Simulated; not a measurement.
# GaOs: what a guessed cell relaxes into, part 2 of 3

Aim: relax a trial structure of GaOs and see where it ends.

DFT PBE, scalar-relativistic, plane waves, PAW. Earlier steps stand in the parts before.

### 3 Rough relaxation on the coarse mesh

Input file input.yaml:

```yaml
crystal:
  lattice:
    - [2.95664513, 0.0, 0.0]
    - [-1.47832256, 2.56052979, 0.0]
    - [0.0, 0.0, 8.63004517]
  atoms:
    - { symbol: Ga, position: [0.66666667, 0.33333333, 0.875] }
    - { symbol: Ga, position: [0.33333333, 0.66666667, 0.125] }
    - { symbol: Os, position: [0.33333333, 0.66666667, 0.625] }
    - { symbol: Os, position: [0.66666667, 0.33333333, 0.375] }
basis:
  ecutwfc: 420
kpoints:
  mp_grid: { grid: [6, 6, 2] }
hamiltonian:
  xc: pbe
scf:
  occupations: { method: gaussian, width: 0.1 }
  lower_state_search: "off"
output:
  forces: true
  stress: true
  eigenvalues: true
relax:
  adjacent_minimum: "off"
  f_tol: 0.04
  max_steps: 70
  cell: { stress_tol: 0.4 }
```

Command:

```sh
$ dft run input.yaml --threads 1 --pin off --max-ram 2560MiB --backend cpu --events-out ev --progress --plain --runs-dir out
```

Log:

```text
Warning: RAYON_NUM_THREADS=1 ignored (pool sized by the plan → 1); use --threads N
Engine: dft, x86_64-unknown-linux-gnu
Pseudopotentials: kind: paw
Pseudopotential: Ga, paw, valence charge 13, recommended cutoff 420 eV (normal), Ga.paw
Pseudopotential: Os, paw, valence charge 16, recommended cutoff 420 eV (normal), Os.paw
Functional definition: PBE
  parameter kappa = 0.804
  parameter beta = 0.06672455060314922
  exchange = pbe_x(kappa = kappa, mu = beta*pi^2/3)
  correlation = pbe_c(beta = beta)
Crystal: 4 atoms, lattice volume = 65.334 Å³
Basis set: ecut = 420 eV, 1265 PW (Γ), exchange–correlation on 40×40×120 points (8 copies of the dense FFT grid, shifted against one another)
Bands: 35, of which v1, the nominal top of the filled ones, is band 29 counted from 1 (28 counted from 0)
Symmetry: 12 space group operations
Space group: P-3m1 (ITA 164), of the structure as read, at distance tolerance 4.0e-5 Å
k-points: 14 of 72
Non-local potential: Ga, projectors of the file, l = 0: 2, l = 1: 2, l = 2: 3, l = 3: 1
Non-local potential: Os, projectors of the file, l = 0: 3, l = 1: 2, l = 2: 2, l = 3: 1
PAW form: soft (Blöchl's): semilocal exchange-correlation on the pseudo side does not see the compensation charge
PAW one-centre angular grid: Ga, 590 points (default); XC on 64 Gauss nodes
PAW one-centre angular grid: Os, 590 points (default); XC on 64 Gauss nodes
Initial density: superposition of atomic densities (neutral atoms: chi_scale 0, normalization atom), corrected by the library's trained network
Initial wavefunctions: pseudopotential atomic-orbital guess
Functional: x = pbe(κ = 0.804, μ = 0.2195149727645171), c = pbe(β = 0.06672455060314922)
SCF iter   1: F=—  HF=-30333.903742 eV  |F-HF|=—  |Δ(HF+E_count)|=         —  Δρ=5.36e-3  dr2=2.93e-2  ethr=1.77e-3  ⟨swp⟩=5.6  Hψ=1691  notcnv=0
preconditioner: auto → Resta (q_TF=auto, 2.675 Å⁻¹)  ε∞=7.6  [insulator: Δε(μ)=0.367 eV  Ē_g=11.571 eV  σ=0.100 eV  W_gap=0.72  n_scr=24 (ndim 8)  ℏωp=29.8 eV  f_vac=0.000  D(μ)=4.15/eV (n_scr^D=50)  ε∞_Penn≈7.6]
SCF iter   2: F=—  HF=-30333.907006 eV  |F-HF|=—  |Δ(HF+E_count)|=   3.26e-3  Δρ=3.10e-3  dr2=6.03e-3  ethr=5.05e-5  ⟨swp⟩=1.4  Hψ=613  notcnv=0
SCF iter   3: F=—  HF=-30333.908552 eV  |F-HF|=—  |Δ(HF+E_count)|=   1.55e-3  Δρ=4.67e-4  dr2=6.98e-5  ethr=1.04e-5  ⟨swp⟩=2.0  Hψ=585  notcnv=0
SCF iter   4: F=—  HF=-30333.908630 eV  |F-HF|=—  |Δ(HF+E_count)|=   7.82e-5  Δρ=7.75e-5  dr2=4.07e-6  ethr=1.20e-7  ⟨swp⟩=2.6  Hψ=857  notcnv=0
SCF iter   5: F=—  HF=-30333.908630 eV  |F-HF|=—  |Δ(HF+E_count)|=   4.13e-7  Δρ=4.86e-5  dr2=1.21e-6  ethr=7.02e-9  ⟨swp⟩=2.0  Hψ=768  notcnv=0
SCF iter   6: F=—  HF=-30333.908630 eV  |F-HF|=—  |Δ(HF+E_count)|=   7.69e-7  Δρ=1.52e-5  dr2=1.51e-7  ethr=2.08e-9  ⟨swp⟩=2.0  Hψ=723  notcnv=0
SCF iter   7: F=-30333.908630 eV  HF=-30333.908630 eV  |F-HF|=2.31e-9  |Δ(HF+E_count)|=   5.21e-8  Δρ=4.14e-6  dr2=1.06e-8  ethr=1.72e-10  ⟨swp⟩=7.4  Hψ=1889  notcnv=0
SCF 1 converged in 7 iterations: F = -30333.908630 eV  dr2 = 1.06e-8
relax step   1: F+E_penalty+E_count = -30333.90862961 eV  Δ(F+E_penalty+E_count) = +0.000e0 eV  max|allowed force component| = 1.233e0 eV/Å  Δτ_max = 0.0000 Å  P = -15.555 GPa  Ω = 65.334 Å³  (7 SCF iters, dr2 threshold 1.00e-7 eV, accepted)
Crystal: 4 atoms, lattice volume = 57.659 Å³
Basis set: ecut = 420 eV, 1133 PW (Γ), exchange–correlation on 40×40×120 points (8 copies of the dense FFT grid, shifted against one another)
Initial density: handed on by an earlier stage of this run
Initial wavefunctions: those handed on with the density
iter 1 solved again at ethr=5.58e-4 eV; its pass at ethr=3.10e-3 eV (dr2=3.23e-1 eV) is discarded
SCF iter   1: F=—  HF=-30334.088608 eV  |F-HF|=—  |Δ(HF+E_count)|=         —  Δρ=1.57e-2  dr2=3.20e-1  ethr=5.58e-4  ⟨swp⟩=1.0  Hψ=2464  notcnv=0
preconditioner: auto → Kerker (q_TF=auto, 2.731 Å⁻¹)  [metal: Δε(μ)=0.023 eV  Ē_g=12.532 eV  σ=0.100 eV  W_gap=0.13  n_scr=24 (ndim 8)  ℏωp=31.7 eV  f_vac=0.000  D(μ)=3.34/eV (n_scr^D=38)]
SCF iter   2: F=—  HF=-30334.071352 eV  |F-HF|=—  |Δ(HF+E_count)|=   1.73e-2  Δρ=8.54e-3  dr2=1.30e-1  ethr=5.52e-4  ⟨swp⟩=1.1  Hψ=492  notcnv=0
SCF iter   3: F=—  HF=-30334.063372 eV  |F-HF|=—  |Δ(HF+E_count)|=   7.98e-3  Δρ=2.27e-3  dr2=1.19e-2  ethr=2.24e-4  ⟨swp⟩=1.9  Hψ=521  notcnv=0
SCF iter   4: F=—  HF=-30334.060726 eV  |F-HF|=—  |Δ(HF+E_count)|=   2.65e-3  Δρ=1.36e-3  dr2=2.46e-3  ethr=2.05e-5  ⟨swp⟩=2.0  Hψ=670  notcnv=0
SCF iter   5: F=—  HF=-30334.060229 eV  |F-HF|=—  |Δ(HF+E_count)|=   4.97e-4  Δρ=3.10e-4  dr2=5.49e-5  ethr=4.24e-6  ⟨swp⟩=2.2  Hψ=800  notcnv=0
SCF iter   6: F=—  HF=-30334.060246 eV  |F-HF|=—  |Δ(HF+E_count)|=   1.66e-5  Δρ=7.17e-5  dr2=2.80e-6  ethr=9.47e-8  ⟨swp⟩=2.4  Hψ=818  notcnv=0
SCF iter   7: F=-30334.060245 eV  HF=-30334.060245 eV  |F-HF|=4.20e-9  |Δ(HF+E_count)|=   4.79e-7  Δρ=1.38e-5  dr2=1.14e-7  ethr=6.90e-10  ⟨swp⟩=6.9  Hψ=2318  notcnv=0
SCF 2 converged in 7 iterations: F = -30334.060245 eV  dr2 = 1.14e-7
relax step   2: F+E_penalty+E_count = -30334.06024508 eV  Δ(F+E_penalty+E_count) = -1.516e-1 eV  max|allowed force component| = 2.872e0 eV/Å  Δτ_max = 0.1051 Å  P = +17.011 GPa  Ω = 57.659 Å³  energy of the carried Pulay correction = +3.286e-3 eV  (7 SCF iters, dr2 threshold 4.00e-7 eV, accepted)
Crystal: 4 atoms, lattice volume = 60.948 Å³
Basis set: ecut = 420 eV, 1217 PW (Γ), exchange–correlation on 40×40×120 points (8 copies of the dense FFT grid, shifted against one another)
iter 1 solved again at ethr=4.21e-5 eV; its pass at ethr=3.10e-3 eV (dr2=2.44e-2 eV) is discarded
SCF iter   1: F=—  HF=-30334.342114 eV  |F-HF|=—  |Δ(HF+E_count)|=         —  Δρ=6.29e-3  dr2=2.48e-2  ethr=4.21e-5  ⟨swp⟩=2.0  Hψ=2620  notcnv=0
preconditioner: auto → Kerker (q_TF=auto, 2.706 Å⁻¹)  [metal: Δε(μ)=0.072 eV  Ē_g=12.000 eV  σ=0.100 eV  W_gap=0.38  n_scr=24 (ndim 8)  ℏωp=30.8 eV  f_vac=0.000  D(μ)=4.39/eV (n_scr^D=52)]
SCF iter   2: F=—  HF=-30334.341132 eV  |F-HF|=—  |Δ(HF+E_count)|=   9.82e-4  Δρ=3.71e-3  dr2=1.02e-2  ethr=4.21e-5  ⟨swp⟩=1.0  Hψ=490  notcnv=0
SCF iter   3: F=—  HF=-30334.340056 eV  |F-HF|=—  |Δ(HF+E_count)|=   1.08e-3  Δρ=5.59e-4  dr2=3.08e-4  ethr=1.75e-5  ⟨swp⟩=2.6  Hψ=688  notcnv=0
SCF iter   4: F=—  HF=-30334.340004 eV  |F-HF|=—  |Δ(HF+E_count)|=   5.20e-5  Δρ=3.23e-4  dr2=5.64e-5  ethr=5.31e-7  ⟨swp⟩=2.1  Hψ=788  notcnv=0
SCF iter   5: F=—  HF=-30334.339962 eV  |F-HF|=—  |Δ(HF+E_count)|=   4.18e-5  Δρ=1.01e-4  dr2=9.02e-6  ethr=9.73e-8  ⟨swp⟩=2.0  Hψ=783  notcnv=0
SCF iter   6: F=—  HF=-30334.339961 eV  |F-HF|=—  |Δ(HF+E_count)|=   4.85e-7  Δρ=2.87e-5  dr2=5.82e-7  ethr=1.56e-8  ⟨swp⟩=1.7  Hψ=582  notcnv=0
SCF iter   7: F=-30334.339961 eV  HF=-30334.339961 eV  |F-HF|=3.11e-8  |Δ(HF+E_count)|=   6.91e-8  Δρ=6.44e-6  dr2=4.50e-8  ethr=6.90e-10  ⟨swp⟩=5.6  Hψ=2084  notcnv=0
SCF 3 converged in 7 iterations: F = -30334.339961 eV  dr2 = 4.50e-8
relax step   3: F+E_penalty+E_count = -30334.33996112 eV  Δ(F+E_penalty+E_count) = -2.797e-1 eV  max|allowed force component| = 5.664e-1 eV/Å  Δτ_max = 0.0640 Å  P = -1.940 GPa  Ω = 60.948 Å³  energy of the carried Pulay correction = +1.829e-3 eV  (7 SCF iters, dr2 threshold 4.00e-7 eV, accepted)
Crystal: 4 atoms, lattice volume = 60.694 Å³
Basis set: ecut = 420 eV, 1193 PW (Γ), exchange–correlation on 40×40×120 points (8 copies of the dense FFT grid, shifted against one another)
iter 1 solved again at ethr=1.18e-6 eV; its pass at ethr=3.10e-3 eV (dr2=6.86e-4 eV) is discarded
SCF iter   1: F=—  HF=-30334.353619 eV  |F-HF|=—  |Δ(HF+E_count)|=         —  Δρ=1.78e-3  dr2=8.01e-4  ethr=1.18e-6  ⟨swp⟩=2.7  Hψ=2291  notcnv=0
preconditioner: auto → Resta (q_TF=auto, 2.708 Å⁻¹)  ε∞=7.6  [insulator: Δε(μ)=0.372 eV  Ē_g=12.054 eV  σ=0.100 eV  W_gap=0.54  n_scr=24 (ndim 8)  ℏωp=30.9 eV  f_vac=0.000  D(μ)=4.69/eV (n_scr^D=52)  ε∞_Penn≈7.6]
SCF iter   2: F=—  HF=-30334.353489 eV  |F-HF|=—  |Δ(HF+E_count)|=   1.30e-4  Δρ=9.30e-4  dr2=2.46e-4  ethr=1.18e-6  ⟨swp⟩=1.0  Hψ=490  notcnv=0
SCF iter   3: F=—  HF=-30334.353428 eV  |F-HF|=—  |Δ(HF+E_count)|=   6.04e-5  Δρ=1.14e-4  dr2=6.09e-6  ethr=4.24e-7  ⟨swp⟩=2.9  Hψ=906  notcnv=0
SCF iter   4: F=—  HF=-30334.353427 eV  |F-HF|=—  |Δ(HF+E_count)|=   1.45e-6  Δρ=6.22e-5  dr2=2.81e-6  ethr=1.05e-8  ⟨swp⟩=2.1  Hψ=773  notcnv=0
iter 5 did not close the SCF: its close was put off for the readings that it lacked (scf_convergence_deferred on its scf_iter line)
SCF iter   5: F=-30334.353425 eV  HF=-30334.353425 eV  |F-HF|=5.96e-8  |Δ(HF+E_count)|=   1.25e-6  Δρ=2.26e-5  dr2=2.42e-7  ethr=4.85e-9  ⟨swp⟩=2.0  Hψ=650  notcnv=0
SCF iter   6: F=-30334.353425 eV  HF=-30334.353425 eV  |F-HF|=1.18e-9  |Δ(HF+E_count)|=   2.50e-8  Δρ=3.87e-6  dr2=9.17e-9  ethr=4.17e-10  ⟨swp⟩=3.0  Hψ=2060  notcnv=0
SCF 4 converged in 6 iterations: F = -30334.353425 eV  dr2 = 9.17e-9
relax step   4: F+E_penalty+E_count = -30334.35342544 eV  Δ(F+E_penalty+E_count) = -1.346e-2 eV  max|allowed force component| = 2.689e-1 eV/Å  Δτ_max = 0.0144 Å  P = -0.186 GPa  Ω = 60.694 Å³  energy of the carried Pulay correction = +1.939e-3 eV  (6 SCF iters, dr2 threshold 4.00e-7 eV, accepted)
Crystal: 4 atoms, lattice volume = 60.907 Å³
iter 1 solved again at ethr=6.37e-6 eV; its pass at ethr=3.10e-3 eV (dr2=3.69e-3 eV) is discarded
SCF iter   1: F=—  HF=-30334.357138 eV  |F-HF|=—  |Δ(HF+E_count)|=         —  Δρ=1.54e-3  dr2=3.86e-3  ethr=6.37e-6  ⟨swp⟩=2.0  Hψ=2066  notcnv=0
preconditioner: auto → Resta (q_TF=auto, 2.706 Å⁻¹)  ε∞=7.6  [insulator: Δε(μ)=0.381 eV  Ē_g=12.040 eV  σ=0.100 eV  W_gap=0.53  n_scr=24 (ndim 8)  ℏωp=30.8 eV  f_vac=0.000  D(μ)=4.40/eV (n_scr^D=52)  ε∞_Penn≈7.6]
SCF iter   2: F=—  HF=-30334.356757 eV  |F-HF|=—  |Δ(HF+E_count)|=   3.80e-4  Δρ=7.18e-4  dr2=5.39e-4  ethr=6.37e-6  ⟨swp⟩=1.0  Hψ=490  notcnv=0
SCF iter   3: F=—  HF=-30334.356676 eV  |F-HF|=—  |Δ(HF+E_count)|=   8.11e-5  Δρ=1.68e-4  dr2=1.42e-5  ethr=9.30e-7  ⟨swp⟩=2.0  Hψ=659  notcnv=0
SCF iter   4: F=—  HF=-30334.356653 eV  |F-HF|=—  |Δ(HF+E_count)|=   2.38e-5  Δρ=9.47e-5  dr2=3.45e-6  ethr=2.44e-8  ⟨swp⟩=2.1  Hψ=882  notcnv=0
iter 5 did not close the SCF: its close was put off for the readings that it lacked (scf_convergence_deferred on its scf_iter line)
SCF iter   5: F=-30334.356648 eV  HF=-30334.356649 eV  |F-HF|=1.70e-7  |Δ(HF+E_count)|=   3.98e-6  Δρ=2.41e-5  dr2=3.79e-7  ethr=5.94e-9  ⟨swp⟩=2.0  Hψ=732  notcnv=0
SCF iter   6: F=-30334.356649 eV  HF=-30334.356649 eV  |F-HF|=5.00e-8  |Δ(HF+E_count)|=   9.62e-9  Δρ=6.63e-6  dr2=4.35e-8  ethr=6.54e-10  ⟨swp⟩=3.1  Hψ=2015  notcnv=0
SCF 5 converged in 6 iterations: F = -30334.356649 eV  dr2 = 4.35e-8
relax step   5: F+E_penalty+E_count = -30334.35664854 eV  Δ(F+E_penalty+E_count) = -3.223e-3 eV  max|allowed force component| = 2.302e-2 eV/Å  Δτ_max = 0.0125 Å  P = -0.175 GPa  Ω = 60.907 Å³  energy of the carried Pulay correction = +1.847e-3 eV  (6 SCF iters, dr2 threshold 4.00e-7 eV, accepted)
Initial wavefunctions: pseudopotential atomic-orbital guess (no wavefunctions were taken with the density)
iter 1 solved again at ethr=8.19e-8 eV; its pass at ethr=3.10e-3 eV (dr2=4.75e-5 eV) is discarded
SCF iter   1: F=—  HF=-30334.354407 eV  |F-HF|=—  |Δ(HF+E_count)|=         —  Δρ=2.07e-4  dr2=4.44e-6  ethr=8.19e-8  ⟨swp⟩=3.0  Hψ=2851  notcnv=0
preconditioner: auto → Resta (q_TF=auto, 2.706 Å⁻¹)  ε∞=7.6  [insulator: Δε(μ)=0.380 eV  Ē_g=12.042 eV  σ=0.100 eV  W_gap=0.55  n_scr=24 (ndim 8)  ℏωp=30.8 eV  f_vac=0.000  D(μ)=4.50/eV (n_scr^D=52)  ε∞_Penn≈7.6]
SCF iter   2: F=—  HF=-30334.354386 eV  |F-HF|=—  |Δ(HF+E_count)|=   2.11e-5  Δρ=1.33e-4  dr2=3.30e-6  ethr=7.65e-9  ⟨swp⟩=2.0  Hψ=630  notcnv=0
SCF iter   3: F=—  HF=-30334.354388 eV  |F-HF|=—  |Δ(HF+E_count)|=   2.19e-6  Δρ=3.02e-5  dr2=1.83e-7  ethr=5.70e-9  ⟨swp⟩=2.0  Hψ=705  notcnv=0
SCF iter   4: F=—  HF=-30334.354388 eV  |F-HF|=—  |Δ(HF+E_count)|=   1.51e-7  Δρ=5.59e-6  dr2=1.04e-8  ethr=3.15e-10  ⟨swp⟩=2.4  Hψ=888  notcnv=0
iter 5 did not close the SCF: its close was put off for the readings that it lacked (scf_convergence_deferred on its scf_iter line)
SCF iter   5: F=-30334.354388 eV  HF=-30334.354388 eV  |F-HF|=1.16e-10  |Δ(HF+E_count)|=   1.94e-8  Δρ=1.19e-6  dr2=3.37e-10  ethr=1.80e-11  ⟨swp⟩=2.2  Hψ=819  notcnv=0
SCF iter   6: F=-30334.354388 eV  HF=-30334.354388 eV  |F-HF|=1.09e-11  |Δ(HF+E_count)|=  4.69e-10  Δρ=1.98e-7  dr2=1.00e-11  ethr=1.00e-12  ⟨swp⟩=2.1  Hψ=1571  notcnv=0
SCF 6 converged in 6 iterations: F = -30334.354388 eV  dr2 = 1.00e-11
relax step   6: F+E_penalty+E_count = -30334.35438779 eV  Δ(F+E_penalty+E_count) = +2.261e-3 eV  max|allowed force component| = 2.323e-2 eV/Å  Δτ_max = 0.0000 Å  P = -0.157 GPa  Ω = 60.907 Å³  stress off target by 2.03e-1 GPa  SCF on the basis re-selected at this cell (its energy is not comparable with the rows above)  (6 SCF iters)
basis re-selected at this cell: Δ(F+E_penalty+E_count) = +2.261e-3 eV, ΔP = +0.018 GPa vs the last step (what re-selecting the basis moved, of the pressure what is left beyond the Pulay correction that the steps carried, after the strain that the cell walked since its last selection, with what the two solves' SCF thresholds leave and, on support functions, any second-order correction that the steps lacked; it is no measure of the basis error at this ecutwfc). This SCF's stress stands 2.03e-1 GPa from its target on what of the cell is left free (relax.cell.stress_tol is 4.00e-1 GPa) and its largest allowed force component is 2.32e-2 eV/Å (relax.f_tol is 4.00e-2 eV/Å): within both
SCF converged after 6 iterations
Free energy (F): -30334.354388 eV
Harris-Foulkes:  -30334.354388 eV  (|F-HF|=1.09e-11)
Internal energy: -30334.331889 eV  (E = F + TS)
E sigma→0 (E₀):  -30334.343138 eV
Entropy (-TS):   -0.022499 eV (-5.625 meV/atom)
Fermi energy:    18.007552 eV
--- Per-component energies (eV) ---
  E_band       = -227.230291
  E_kinetic    = 1357.032423
  E_local      = -5399.942321  (includes V_loc(G=0)·N_el)
  E_nonlocal   = 843.504807
  E_hartree    = 2447.386394
  E_xc         = -672.316642
  E_vxc        = -684.917559  (∫ρ·V_xc dr)
  E_paw        = -21999.003338  (= ΣΔE_a)
  E_vpaw       = -1237.679921  (= ΣTr[D̂ρ^β])
  E_aug_tail   = -0.000391  (compensation charges beyond the density's cutoff)
  E_ewald      = -6910.992822
  E_smearing   = -0.022499  (= −TS)
  E_closure    = 0.000000  (closes the sum)
  Σ components = -30334.354388   (vs F -30334.354388, Δ=0.00e0)
--- Forces (eV/Å), atoms counted from 1 ---
  atom   1  Ga     0.00000000    -0.00000000     0.01092215
  atom   2  Ga    -0.00000000     0.00000000    -0.01092215
  atom   3  Os    -0.00000000     0.00000000    -0.02322595
  atom   4  Os     0.00000000    -0.00000000     0.02322595
  max |Σ_I F_I| component: 4.63e-18 eV/Å
--- Stress (GPa, compression-positive) ---
       -0.203489      -0.000000       0.000000
       -0.000000      -0.203489      -0.000000
        0.000000      -0.000000      -0.062746
  P = ⅓ Tr σ = -0.1566 GPa (-1.566 kbar)
--- Band table (eV; the first three rows and the last of 14) ---
  k-point 0: bands = ["-68.1526", "-68.0773", "-27.9186", "-27.3568", "-27.3568", "-27.2651", "-27.2261", "-27.2261", "3.0374", "3.1055", "3.1063", "3.1063", "3.1220", "3.1220", "3.2990", "3.2990", "3.3842", "3.3842", "6.2967", "8.5622", "9.4046", "11.6432", "14.8903", "15.3239", "15.3239", "15.5110", "15.5110", "16.6939", "17.7447", "17.7447", "19.2018", "19.3887", "19.3887", "28.0982", "30.0478"]
  k-point 1: bands = ["-68.1526", "-68.0773", "-27.9186", "-27.3568", "-27.3568", "-27.2650", "-27.2261", "-27.2261", "3.0373", "3.1062", "3.1062", "3.1065", "3.1221", "3.1221", "3.2989", "3.2989", "3.3844", "3.3844", "6.5665", "7.5319", "10.9275", "11.3833", "13.9839", "15.3231", "15.3231", "15.5110", "15.5110", "16.2578", "17.7471", "17.7471", "19.3873", "19.3873", "20.9636", "25.6126", "29.9165"]
  k-point 2: bands = ["-68.1394", "-68.0730", "-27.8842", "-27.5291", "-27.3991", "-27.3404", "-27.2467", "-27.2390", "3.0373", "3.0859", "3.1289", "3.1632", "3.1792", "3.1902", "3.2467", "3.2812", "3.3274", "3.3833", "7.0413", "9.1999", "10.3114", "12.3478", "14.2802", "14.9870", "15.5309", "15.8227", "15.8991", "16.1468", "17.0232", "17.6838", "19.4723", "20.0215", "20.7855", "24.8207", "27.2648"]
  k-point 13: bands = ["-68.0755", "-68.0755", "-27.8112", "-27.8112", "-27.7733", "-27.5239", "-27.3548", "-27.3548", "3.0745", "3.1263", "3.1263", "3.1841", "3.1841", "3.1950", "3.2274", "3.2944", "3.3741", "3.3741", "12.8666", "13.1140", "13.1140", "13.6095", "13.6095", "14.4437", "14.5245", "15.8338", "15.8338", "17.1644", "17.9142", "17.9142", "18.9567", "19.6630", "20.3701", "20.3701", "23.7374"]
--- Relaxed structure (5 steps of the walk, 5 accepted, 1 SCFs on fresh bases) ---
  F+E_penalty+E_count = -30334.35438779 eV   max|allowed force component| = 2.323e-2 eV/Å   (the final SCF, on the basis selected at the relaxed cell)
  cell:  # Å, volume = 60.9068 Å³
    - [2.8370560928489823, -2.769989452865761e-9, 5.175038854380493e-27]
    - [-1.41852804402561, 2.456962649753636, -5.175038106212123e-27]
    - [1.5105232652513494e-26, -8.721009181946823e-27, 8.737748019769878]
  atoms:
    - { symbol: Ga, position: [0.6666666666666665, 0.33333333333333337, 0.8654894145781175] }
    - { symbol: Ga, position: [0.3333333333333333, 0.6666666666666667, 0.1345105854218824] }
    - { symbol: Os, position: [0.3333333333333333, 0.6666666666666667, 0.6171207907276013] }
    - { symbol: Os, position: [0.6666666666666665, 0.33333333333333337, 0.3828792092723988] }
```

Run time: 13 s. Hardware: 1 thread of Intel Xeon at 2.70GHz, shared host; peak memory 0.38 GiB.

Relaxation path:

| step | energy from step 1 (eV/cell) | largest force component (eV/Å) | pressure (GPa) | volume (Å³) |
| --- | --- | --- | --- | --- |
| 1 | 0.0000 | 1.2325 | -15.55 | 65.33 |
| 2 | -0.1516 | 2.8724 | 17.01 | 57.66 |
| 3 | -0.4313 | 0.5664 | -1.94 | 60.95 |
| 4 | -0.4448 | 0.2689 | -0.19 | 60.69 |
| 5 | -0.4480 | 0.0230 | -0.17 | 60.91 |
| 6 | -0.4458 | 0.0232 | -0.16 | 60.91 |

Step 1 is the start. Step 6 repeats the geometry before it on a plane-wave basis chosen anew for that cell, so its energy need not be comparable with the rows above.

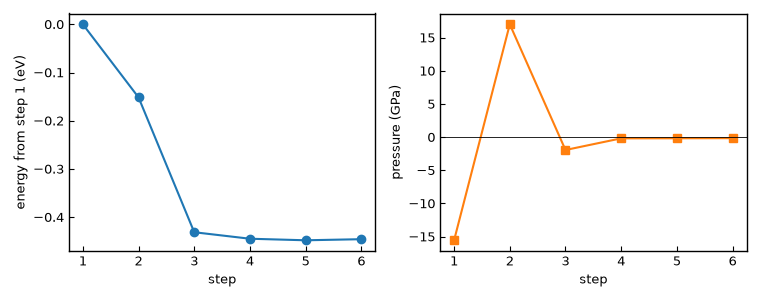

Energy and pressure along the relaxation.

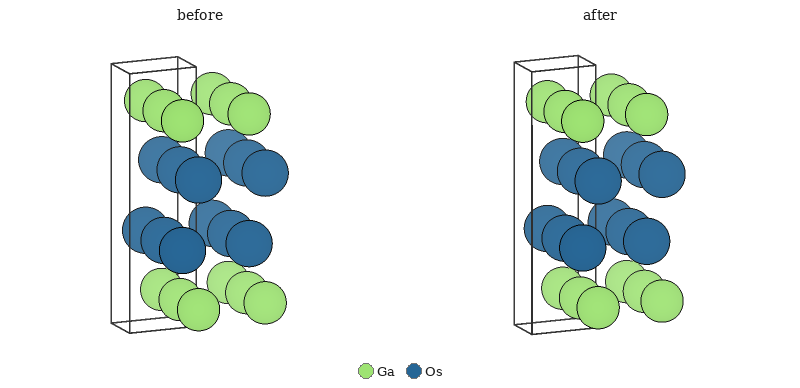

The structure before (left) and after (right) the relaxation, drawn at the same scale.

|  | before | after | change |
| --- | --- | --- | --- |
| a (Å) | 2.957 | 2.837 | -4.0 % |
| b (Å) | 2.957 | 2.837 | -4.0 % |
| c (Å) | 8.630 | 8.738 | +1.2 % |
| volume (Å³/atom) | 16.33 | 15.23 | -6.8 % |
| shortest distance (Å) | 2.751 | 2.621 | -4.7 % |
| space group (0.01 Å) | P-3m1 | P-3m1 | same |

The run keeps the 12 symmetry operations of the start, so it could not have lowered the symmetry.

(Part 2 of 3 ends here.)
